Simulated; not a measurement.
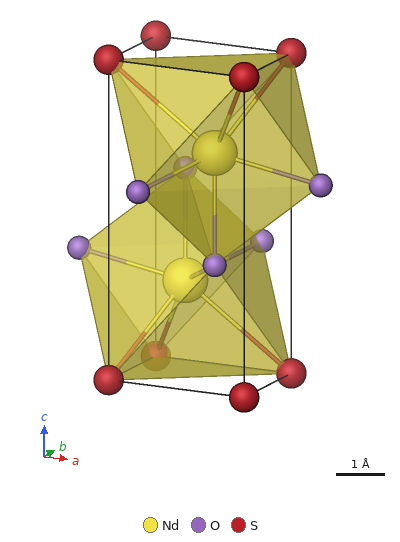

**Figure 1.** The structure as given in the input (polyhedral view of the cell of the calculation, seen slightly off an axis; polyhedra are completed across the faces of the cell).

**Single-point calculation, with input and output: Nd2SO2 (part 1 of 3)**

System: Nd2SO2 (P-3m1, 5 atoms in the cell).
Method: DFT LDA+U, scalar-relativistic, plane waves, PAW, Ueff = 8 eV on Nd atom 1 f; Ueff = 8 eV on Nd atom 2 f, spin-polarised.

The structure was built on a prototype by a generator; it need not be a known phase. The run did not end well. It belongs to a series of runs on one base structure; here: ferrimagnetic site moments held.

Log:
```
Warning: output.stress: scf.convergence.dr2_threshold = 1e-7 eV (the SCF's general default) is looser than the 5e-10 eV advised for a printed stress (1e-10 eV for each atom of the cell: 5). What an SCF threshold leaves in a stress goes as its square root, and in the free energy as the threshold itself, and one threshold admits the most on a small cell: of the crystals measured, under no hybrid functional and no lock of the moments, on runs that ended without the residual-converged pass, on stresses that held no estimate of that error, the worst erred by over 100 MPa in a component at 1e-7 eV an atom and by under 5 at 1e-10. Set scf.convergence.dr2_threshold to 5e-10 eV or tighter. The threshold is an SCF's pass mark: one that does not reach it within its budget of iterations ends unconverged, or closes short of it on a stop that the run arms, and scf.convergence.dr2_threshold's page says what that costs each kind of run
Warning: output.stress: the lock of the moments that magnetization.spin_locking holds to the close lets an SCF meet its threshold on dr2 anywhere within the lock's freeze window, and the stress can move with the moments there: no threshold on dr2 bounds that. The window is the square root of the freeze energy over magnetization.spin_locking.lambda. Set magnetization.spin_locking.freeze_energy_tol to 1e-7 of magnetization.spin_locking.lambda or tighter (1e-7 eV at magnetization.spin_locking.lambda's default), and hold the SCF's own gates tight with it: the threshold on dr2 and, on a non-collinear run, whose gate on the magnetisation can be let go, scf.convergence.magnetization_residual_energy_tol, under 2e-7 eV over the cell's volume in cubic angstroms (a run under these bars is not thereby shown to hold its stress)
Nd: projections on atomic orbitals take those of the free atom [Kr 4d10] 4f4 5s2 5p6 5d0 6s2, of charge +0.00 (hamiltonian.pseudopotentials.projection_atoms); the dataset's partial waves leave at most 1.1e-3 of an orbital's norm unspanned inside its sphere
O: projections on atomic orbitals take those of the free atom [He] 2s2 2p4, of charge +0.00 (hamiltonian.pseudopotentials.projection_atoms); the dataset's partial waves leave at most 1.9e-8 of an orbital's norm unspanned inside its sphere
S: projections on atomic orbitals take those of the free atom [Ne] 3s2 3p4, of charge +0.00 (hamiltonian.pseudopotentials.projection_atoms); the dataset's partial waves leave at most 1.6e-7 of an orbital's norm unspanned inside its sphere
band count auto-derived: 39, from the close of a first SCF at 31 (N_el = 46.0; filled up to band 23; 31 by the electrons, moments and atoms)
Engine: dft, x86_64-unknown-linux-gnu
Pseudopotentials: kind: paw
Pseudopotential: Nd, paw, valence charge 14, recommended cutoff 420 eV (normal), Nd.paw
Pseudopotential: O, paw, valence charge 6, recommended cutoff 420 eV (normal), O.paw
Pseudopotential: S, paw, valence charge 6, recommended cutoff 420 eV (normal), S.paw
Functional definition: SPW92
  exchange = slater_x
  correlation = pw_c
Crystal: 5 atoms, lattice volume = 91.562 Å³
Basis set: ecut = 420 eV, 1787 PW (Γ)
Bands: 31, of which v1, the nominal top of the filled ones, is band 23 counted from 1 (22 counted from 0)
Symmetry: 6 space group operations
Space group: P3m1 (ITA 156), of the structure as read, at distance tolerance 4.5e-5 Å
Magnetic group: BNS 156.49 (UNI 1279), of the structure as read, at distance tolerance 4.5e-5 Å
k-points: 17 of 108 (time reversal used)
Non-local potential: Nd, projectors of the file, l = 0: 3, l = 1: 2, l = 2: 2, l = 3: 3
Non-local potential: O, projectors of the file, l = 0: 2, l = 1: 2, l = 2: 1
Non-local potential: S, projectors of the file, l = 0: 2, l = 1: 2, l = 2: 2
PAW form: soft (Blöchl's): semilocal exchange-correlation on the pseudo side does not see the compensation charge
PAW frozen core: Nd, regenerated for the run's functional, and the local potential with it (the file was generated under x = pbe(κ = 0.804, μ = 0.2195149727645171), c = pbe(β = 0.06672455060314922))
PAW frozen core: O, regenerated for the run's functional, and the local potential with it (the file was generated under x = pbe(κ = 0.804, μ = 0.2195149727645171), c = pbe(β = 0.06672455060314922))
PAW frozen core: S, regenerated for the run's functional, and the local potential with it (the file was generated under x = pbe(κ = 0.804, μ = 0.2195149727645171), c = pbe(β = 0.06672455060314922))
PAW one-centre angular grid: Nd, 590 points (default); XC on 64 Gauss nodes
PAW one-centre angular grid: O, 110 points (default); XC on 64 Gauss nodes
PAW one-centre angular grid: S, 110 points (default); XC on 64 Gauss nodes
Initial density: superposition of atomic densities (chi_scale 0.1, normalization cell, long waves kept (reshape's long-wave potential 0.27 eV rms))
Starting moments: Σ|m| = 4.3 μB on 2 of 5 sites
Initial wavefunctions: pseudopotential atomic-orbital guess
Functional: x = slater, c = lda
SCF iter   1: F=-16057.350024 eV  HF=-16272.875023 eV  |F-HF|=2.16e2  |Δ(HF+E_count)|=         —  Δρ=4.36e-1 (↑4.36e-1 ↓1.34e-1)  dr2=2.21e2  dr2_m=5.41e1  M=6.001 μB ∫|m|=8.540 μB  β_m=0.30  ethr=3.10e-3  ⟨swp⟩=8.2  Hψ=5238  notcnv=0
preconditioner: auto → Resta (q_TF=auto, 2.433 Å⁻¹)  ε∞=7.0  [insulator: Δε(μ)=0.087 eV  Ē_g=10.267 eV  σ=0.050 eV  W_gap=0.62  n_scr=22 (ndim 8)  ℏωp=25.1 eV  f_vac=0.000  D(μ)=1.37/eV (n_scr^D=2)  ε∞_Penn≈7.0]
spin=Collinear: Resta preconditioning applied to the charge; magnetization (m = ρ↑ − ρ↓) channel mixes plain (no charge-response kernel on spin).
SCF iter   2: F=-14756.247699 eV  HF=-16334.624322 eV  |F-HF|=1.58e3  |Δ(HF+E_count)|=    6.17e1  Δρ=5.56e-1 (↑5.56e-1 ↓4.99e-1)  dr2=1.47e3  dr2_m=1.19e1  M=-0.815 μB ∫|m|=1.084 μB  β_m=0.15  ethr=3.10e-3  ⟨swp⟩=8.6  Hψ=5354  notcnv=0  defer=83  recentre
preconditioner: auto → Kerker (q_TF=auto, 2.433 Å⁻¹)  [metal: Δε(μ)=0.006 eV  Ē_g=10.312 eV  σ=0.050 eV  W_gap=0.07  n_scr=22 (ndim 8)  ℏωp=25.1 eV  f_vac=0.000  D(μ)=9.16/eV (n_scr^D=134)]
spin=Collinear: Kerker preconditioning applied to the charge; magnetization (m = ρ↑ − ρ↓) channel mixes plain (no charge-response kernel on spin).
SCF iter   3: F=-16138.565563 eV  HF=-16265.617858 eV  |F-HF|=1.27e2  |Δ(HF+E_count)|=    6.90e1  Δρ=2.84e-1 (↑2.23e-1 ↓2.84e-1)  dr2=1.38e2  dr2_m=3.49e1  M=-5.077 μB ∫|m|=6.230 μB  β_m=0.19  ethr=3.10e-3  ⟨swp⟩=7.4  Hψ=4189  notcnv=0  defer=81
SCF iter   4: F=-16102.484703 eV  HF=-16266.835240 eV  |F-HF|=1.64e2  |Δ(HF+E_count)|=    1.22e0  Δρ=2.86e-1 (↑2.86e-1 ↓1.89e-1)  dr2=1.68e2  dr2_m=2.49e1  M=6.000 μB ∫|m|=6.357 μB  β_m=0.18  ethr=3.10e-3  ⟨swp⟩=5.4  Hψ=2854  notcnv=0  defer=64
SCF iter   5: F=-16241.481276 eV  HF=-16263.728106 eV  |F-HF|=2.22e1  |Δ(HF+E_count)|=    3.11e0  Δρ=1.32e-1 (↑1.31e-1 ↓1.32e-1)  dr2=2.97e1  dr2_m=9.82e0  M=-1.874 μB ∫|m|=5.956 μB  β_m=0.14  ethr=3.10e-3  ⟨swp⟩=7.2  Hψ=3023  notcnv=0  defer=66
SCF iter   6: F=-16248.349207 eV  HF=-16266.728637 eV  |F-HF|=1.84e1  |Δ(HF+E_count)|=    3.00e0  Δρ=1.42e-1 (↑1.23e-1 ↓1.42e-1)  dr2=2.87e1  dr2_m=1.05e1  M=-2.000 μB ∫|m|=6.140 μB  β_m=0.23  ethr=3.10e-3  ⟨swp⟩=4.6  Hψ=1578  notcnv=0  defer=92
SCF iter   7: F=-16247.860291 eV  HF=-16272.796432 eV  |F-HF|=2.49e1  |Δ(HF+E_count)|=    6.07e0  Δρ=1.28e-1 (↑1.25e-1 ↓1.28e-1)  dr2=3.01e1  dr2_m=9.09e0  M=-2.000 μB ∫|m|=6.066 μB  β_m=0.34  ethr=3.10e-3  ⟨swp⟩=6.9  Hψ=3026  notcnv=0  defer=83
SCF iter   8: F=-16245.342284 eV  HF=-16276.243791 eV  |F-HF|=3.09e1  |Δ(HF+E_count)|=    3.45e0  Δρ=1.35e-1 (↑1.35e-1 ↓1.12e-1)  dr2=3.36e1  dr2_m=8.06e0  M=-2.000 μB ∫|m|=5.965 μB  β_m=0.66  ethr=3.10e-3  ⟨swp⟩=5.9  Hψ=2363  notcnv=0  defer=111
SCF iter   9: F=-16244.310947 eV  HF=-16276.449865 eV  |F-HF|=3.21e1  |Δ(HF+E_count)|=   2.06e-1  Δρ=1.30e-1 (↑1.30e-1 ↓1.10e-1)  dr2=3.45e1  dr2_m=7.12e0  M=-2.000 μB ∫|m|=5.964 μB  β_m=0.83  ethr=3.10e-3  ⟨swp⟩=4.1  Hψ=1752  notcnv=0  defer=96
SCF iter  10: F=-16243.050267 eV  HF=-16276.180378 eV  |F-HF|=3.31e1  |Δ(HF+E_count)|=   2.69e-1  Δρ=1.14e-1 (↑1.14e-1 ↓1.02e-1)  dr2=3.46e1  dr2_m=4.86e0  M=-2.000 μB ∫|m|=5.987 μB  β_m=0.91  ethr=3.10e-3  ⟨swp⟩=5.3  Hψ=2768  notcnv=0  defer=81
SCF iter  11: F=-16244.293640 eV  HF=-16275.261135 eV  |F-HF|=3.10e1  |Δ(HF+E_count)|=   9.19e-1  Δρ=1.06e-1 (↑1.06e-1 ↓1.02e-1)  dr2=3.24e1  dr2_m=4.53e0  M=-2.000 μB ∫|m|=6.012 μB  β_m=0.62  ethr=3.10e-3  ⟨swp⟩=3.7  Hψ=1593  notcnv=0  defer=65
SCF iter  12: F=-16246.739952 eV  HF=-16273.690080 eV  |F-HF|=2.70e1  |Δ(HF+E_count)|=    1.57e0  Δρ=9.73e-2 (↑9.71e-2 ↓9.73e-2)  dr2=2.88e1  dr2_m=3.87e0  M=-2.000 μB ∫|m|=6.054 μB  β_m=0.04  ethr=3.10e-3  ⟨swp⟩=3.9  Hψ=1574  notcnv=0  defer=74
SCF iter  13: F=-16251.088678 eV  HF=-16271.838432 eV  |F-HF|=2.07e1  |Δ(HF+E_count)|=    1.85e0  Δρ=9.05e-2 (↑9.05e-2 ↓8.60e-2)  dr2=2.31e1  dr2_m=3.28e0  M=-2.000 μB ∫|m|=6.091 μB  β_m=0.05  ethr=3.10e-3  ⟨swp⟩=8.1  Hψ=3557  notcnv=0  defer=85
SCF iter  14: F=-16273.045945 eV  HF=-16270.715617 eV  |F-HF|=2.33e0  |Δ(HF+E_count)|=    1.12e0  Δρ=3.63e-2 (↑3.63e-2 ↓3.19e-2)  dr2=1.54e0  dr2_m=3.84e-1  M=0.011 μB ∫|m|=6.129 μB  β_m=0.18  ethr=3.10e-3  ⟨swp⟩=6.5  Hψ=3211  notcnv=0  defer=106
SCF iter  15: F=-16199.441049 eV  HF=-16274.064844 eV  |F-HF|=7.46e1  |Δ(HF+E_count)|=    3.35e0  Δρ=1.93e-1 (↑1.93e-1 ↓1.47e-1)  dr2=7.87e1  dr2_m=1.26e1  M=3.602 μB ∫|m|=6.533 μB  β_m=0.19  ethr=3.10e-3  ⟨swp⟩=8.4  Hψ=3599  notcnv=0  defer=80  recentre
SCF iter  16: F=-16251.124299 eV  HF=-16272.092213 eV  |F-HF|=2.10e1  |Δ(HF+E_count)|=    1.97e0  Δρ=9.33e-2 (↑9.33e-2 ↓8.36e-2)  dr2=2.29e1  dr2_m=3.34e0  M=-2.000 μB ∫|m|=6.079 μB  β_m=0.18  ethr=3.10e-3  ⟨swp⟩=7.5  Hψ=3429  notcnv=0  defer=110
SCF iter  17: F=-16266.472473 eV  HF=-16271.232939 eV  |F-HF|=4.76e0  |Δ(HF+E_count)|=   8.59e-1  Δρ=4.98e-2 (↑4.98e-2 ↓3.83e-2)  dr2=5.83e0  dr2_m=8.45e-1  M=-1.053 μB ∫|m|=6.078 μB  β_m=0.21  ethr=3.10e-3  ⟨swp⟩=4.7  Hψ=1751  notcnv=0  defer=107
SCF iter  18: F=-16274.991959 eV  HF=-16272.207129 eV  |F-HF|=2.78e0  |Δ(HF+E_count)|=   9.74e-1  Δρ=2.43e-2 (↑2.43e-2 ↓2.24e-2)  dr2=3.56e-1  dr2_m=2.39e-1  M=0.000 μB ∫|m|=6.089 μB  β_m=0.17  ethr=3.10e-3  ⟨swp⟩=5.8  Hψ=2055  notcnv=0  defer=73
SCF iter  19: F=-16275.055117 eV  HF=-16272.618649 eV  |F-HF|=2.44e0  |Δ(HF+E_count)|=   4.12e-1  Δρ=2.30e-2 (↑2.30e-2 ↓2.27e-2)  dr2=3.66e-1  dr2_m=2.37e-1  M=0.000 μB ∫|m|=6.099 μB  β_m=0.13  ethr=7.73e-4  ⟨swp⟩=4.6  Hψ=1644  notcnv=0  defer=76
SCF iter  20: F=-16275.013435 eV  HF=-16272.945343 eV  |F-HF|=2.07e0  |Δ(HF+E_count)|=   3.27e-1  Δρ=2.27e-2 (↑2.27e-2 ↓2.23e-2)  dr2=4.17e-1  dr2_m=2.34e-1  M=0.000 μB ∫|m|=6.115 μB  β_m=0.11  ethr=7.73e-4  ⟨swp⟩=6.0  Hψ=1926  notcnv=0  defer=113
SCF iter  21: F=-16274.941076 eV  HF=-16273.475617 eV  |F-HF|=1.47e0  |Δ(HF+E_count)|=   5.30e-1  Δρ=2.30e-2 (↑2.30e-2 ↓2.14e-2)  dr2=5.28e-1  dr2_m=2.28e-1  M=0.000 μB ∫|m|=6.135 μB  β_m=0.10  ethr=7.73e-4  ⟨swp⟩=6.5  Hψ=2396  notcnv=0  defer=113
SCF iter  22: F=-16275.064085 eV  HF=-16273.017515 eV  |F-HF|=2.05e0  |Δ(HF+E_count)|=   4.58e-1  Δρ=2.22e-2 (↑2.22e-2 ↓2.00e-2)  dr2=3.29e-1  dr2_m=2.06e-1  M=0.000 μB ∫|m|=6.114 μB  β_m=0.01  ethr=7.73e-4  ⟨swp⟩=6.5  Hψ=2630  notcnv=0  defer=75
SCF iter  23: F=-16275.020324 eV  HF=-16273.226626 eV  |F-HF|=1.79e0  |Δ(HF+E_count)|=   2.09e-1  Δρ=2.15e-2 (↑2.15e-2 ↓1.98e-2)  dr2=3.61e-1  dr2_m=1.95e-1  M=0.000 μB ∫|m|=6.113 μB  β_m=0.01  ethr=7.15e-4  ⟨swp⟩=4.1  Hψ=1610  notcnv=0  defer=83
SCF iter  24: F=-16274.946252 eV  HF=-16273.906442 eV  |F-HF|=1.04e0  |Δ(HF+E_count)|=   6.80e-1  Δρ=2.01e-2 (↑2.01e-2 ↓1.88e-2)  dr2=4.68e-1  dr2_m=1.66e-1  M=0.000 μB ∫|m|=6.116 μB  β_m=0.07  ethr=7.15e-4  ⟨swp⟩=5.6  Hψ=1897  notcnv=0  defer=118
SCF iter  25: F=-16274.845008 eV  HF=-16275.026926 eV  |F-HF|=1.82e-1  |Δ(HF+E_count)|=    1.12e0  Δρ=1.93e-2 (↑1.93e-2 ↓1.64e-2)  dr2=6.35e-1  dr2_m=1.35e-1  M=0.000 μB ∫|m|=6.127 μB  β_m=0.53  ethr=7.15e-4  ⟨swp⟩=6.2  Hψ=2617  notcnv=0  defer=104
SCF iter  26: F=-16275.081521 eV  HF=-16275.059422 eV  |F-HF|=2.21e-2  |Δ(HF+E_count)|=   3.25e-2  Δρ=5.77e-3 (↑4.99e-3 ↓5.77e-3)  dr2=8.59e-2  dr2_m=1.18e-2  M=0.000 μB ∫|m|=6.070 μB  β_m=0.66  ethr=7.15e-4  ⟨swp⟩=8.2  Hψ=3619  notcnv=0  defer=79
SCF iter  27: F=-16275.053739 eV  HF=-16275.055746 eV  |F-HF|=2.01e-3  |Δ(HF+E_count)|=   3.68e-3  Δρ=2.36e-3 (↑2.36e-3 ↓2.33e-3)  dr2=3.16e-2  dr2_m=7.19e-4  M=0.000 μB ∫|m|=6.051 μB  β_m=0.83  ethr=1.87e-4  ⟨swp⟩=5.8  Hψ=2293  notcnv=0  defer=98
SCF iter  28: F=-16275.087131 eV  HF=-16275.081538 eV  |F-HF|=5.59e-3  |Δ(HF+E_count)|=   2.58e-2  Δρ=1.21e-3 (↑1.21e-3 ↓1.14e-3)  dr2=6.34e-3  dr2_m=4.44e-4  M=0.000 μB ∫|m|=6.048 μB  β_m=0.92  ethr=6.88e-5  ⟨swp⟩=5.4  Hψ=2008  notcnv=0  defer=99
SCF iter  29: F=-16275.130567 eV  HF=-16275.126665 eV  |F-HF|=3.90e-3  |Δ(HF+E_count)|=   4.51e-2  Δρ=1.22e-3 (↑1.22e-3 ↓1.06e-3)  dr2=2.52e-3  dr2_m=3.10e-4  M=0.000 μB ∫|m|=6.048 μB  β_m=0.96  ethr=1.38e-5  ⟨swp⟩=4.9  Hψ=2634  notcnv=0  defer=95
SCF iter  30: F=-16275.140432 eV  HF=-16275.139204 eV  |F-HF|=1.23e-3  |Δ(HF+E_count)|=   1.25e-2  Δρ=1.31e-3 (↑1.31e-3 ↓1.21e-3)  dr2=3.87e-3  dr2_m=2.14e-4  M=0.000 μB ∫|m|=6.048 μB  β_m=0.92  ethr=5.49e-6  ⟨swp⟩=4.4  Hψ=2733  notcnv=0  defer=92
SCF iter  31: F=-16275.170294 eV  HF=-16275.167795 eV  |F-HF|=2.50e-3  |Δ(HF+E_count)|=   2.86e-2  Δρ=7.55e-4 (↑7.55e-4 ↓5.37e-4)  dr2=1.44e-3  dr2_m=1.13e-4  M=0.000 μB ∫|m|=6.046 μB  β_m=0.77  ethr=5.49e-6  ⟨swp⟩=5.1  Hψ=2772  notcnv=0  defer=94
SCF iter  32: F=-16275.185841 eV  HF=-16275.184358 eV  |F-HF|=1.48e-3  |Δ(HF+E_count)|=   1.66e-2  Δρ=5.22e-4 (↑5.22e-4 ↓2.95e-4)  dr2=5.80e-4  dr2_m=6.23e-5  M=0.000 μB ∫|m|=6.045 μB  β_m=0.81  ethr=3.13e-6  ⟨swp⟩=5.1  Hψ=2723  notcnv=0  defer=94
SCF iter  33: F=-16275.201078 eV  HF=-16275.200175 eV  |F-HF|=9.03e-4  |Δ(HF+E_count)|=   1.58e-2  Δρ=3.85e-4 (↑3.85e-4 ↓2.61e-4)  dr2=4.87e-4  dr2_m=3.29e-5  M=0.000 μB ∫|m|=6.044 μB  β_m=0.56  ethr=1.26e-6  ⟨swp⟩=5.3  Hψ=3158  notcnv=0  defer=91
SCF iter  34: F=-16275.211459 eV  HF=-16275.210778 eV  |F-HF|=6.81e-4  |Δ(HF+E_count)|=   1.06e-2  Δρ=3.06e-4 (↑2.82e-4 ↓3.06e-4)  dr2=1.46e-4  dr2_m=2.83e-5  M=0.000 μB ∫|m|=6.044 μB  β_m=1.00  ethr=1.06e-6  ⟨swp⟩=4.4  Hψ=2900  notcnv=0  defer=90
SCF iter  35: F=-16275.215245 eV  HF=-16275.214601 eV  |F-HF|=6.44e-4  |Δ(HF+E_count)|=   3.82e-3  Δρ=2.89e-4 (↑2.72e-4 ↓2.89e-4)  dr2=1.26e-4  dr2_m=2.11e-5  M=0.000 μB ∫|m|=6.043 μB  β_m=1.00  ethr=3.16e-7  ⟨swp⟩=4.2  Hψ=2921  notcnv=0  defer=92
SCF iter  36: F=-16275.223058 eV  HF=-16275.222931 eV  |F-HF|=1.27e-4  |Δ(HF+E_count)|=   8.33e-3  Δρ=2.76e-4 (↑1.50e-4 ↓2.76e-4)  dr2=1.47e-4  dr2_m=1.53e-5  M=0.000 μB ∫|m|=6.044 μB  β_m=1.00  ethr=2.73e-7  ⟨swp⟩=4.8  Hψ=3286  notcnv=0  defer=91
SCF iter  37: F=-16275.222533 eV  HF=-16275.222172 eV  |F-HF|=3.61e-4  |Δ(HF+E_count)|=   7.59e-4  Δρ=2.12e-4 (↑2.12e-4 ↓1.92e-4)  dr2=1.23e-4  dr2_m=1.18e-5  M=0.000 μB ∫|m|=6.043 μB  β_m=1.00  ethr=2.73e-7  ⟨swp⟩=5.0  Hψ=3334  notcnv=0  defer=91
SCF iter  38: F=-16275.223833 eV  HF=-16275.223446 eV  |F-HF|=3.88e-4  |Δ(HF+E_count)|=   1.27e-3  Δρ=3.44e-4 (↑3.44e-4 ↓2.70e-4)  dr2=2.66e-4  dr2_m=1.52e-5  M=0.000 μB ∫|m|=6.044 μB  β_m=0.60  ethr=2.68e-7  ⟨swp⟩=4.5  Hψ=2990  notcnv=0  defer=91
SCF iter  39: F=-16275.224501 eV  HF=-16275.224371 eV  |F-HF|=1.29e-4  |Δ(HF+E_count)|=   9.26e-4  Δρ=1.35e-4 (↑1.35e-4 ↓1.12e-4)  dr2=4.80e-5  dr2_m=3.78e-6  M=0.000 μB ∫|m|=6.043 μB  β_m=0.94  ethr=2.68e-7  ⟨swp⟩=4.4  Hψ=3009  notcnv=0  defer=92
SCF iter  40: F=-16275.225894 eV  HF=-16275.225884 eV  |F-HF|=1.05e-5  |Δ(HF+E_count)|=   1.51e-3  Δρ=1.43e-4 (↑1.39e-4 ↓1.43e-4)  dr2=5.62e-5  dr2_m=1.65e-6  M=0.000 μB ∫|m|=6.043 μB  β_m=0.97  ethr=1.04e-7  ⟨swp⟩=3.3  Hψ=2248  notcnv=0  defer=91
SCF iter  41: F=-16275.225478 eV  HF=-16275.225446 eV  |F-HF|=3.15e-5  |Δ(HF+E_count)|=   4.38e-4  Δρ=9.02e-5 (↑8.40e-5 ↓9.02e-5)  dr2=2.40e-5  dr2_m=1.07e-6  M=0.000 μB ∫|m|=6.044 μB  β_m=0.98  ethr=1.04e-7  ⟨swp⟩=3.1  Hψ=2068  notcnv=0  defer=91
SCF iter  42: F=-16275.225292 eV  HF=-16275.225247 eV  |F-HF|=4.44e-5  |Δ(HF+E_count)|=   1.99e-4  Δρ=6.67e-5 (↑5.59e-5 ↓6.67e-5)  dr2=6.05e-6  dr2_m=1.21e-6  M=0.000 μB ∫|m|=6.044 μB  β_m=0.99  ethr=5.23e-8  ⟨swp⟩=3.1  Hψ=1897  notcnv=0  defer=88
SCF iter  43: F=-16275.225530 eV  HF=-16275.225490 eV  |F-HF|=3.93e-5  |Δ(HF+E_count)|=   2.43e-4  Δρ=6.88e-5 (↑5.26e-5 ↓6.88e-5)  dr2=7.14e-6  dr2_m=8.85e-7  M=0.000 μB ∫|m|=6.044 μB  β_m=0.63  ethr=1.31e-8  ⟨swp⟩=3.3  Hψ=2077  notcnv=0  defer=88
```

Time and hardware: the run behind this (5 atoms in its input) lasted 43 s of wall time on 4 threads of Intel Xeon 6975P-C (Granite Rapids), with a peak memory of 0.49 GiB. Command: `dft run input.yaml --threads 4 --pin off --max-ram 6144MiB --backend cpu --events-out ev --progress --plain --runs-dir out`. The host was shared with other jobs. The program was a development build.
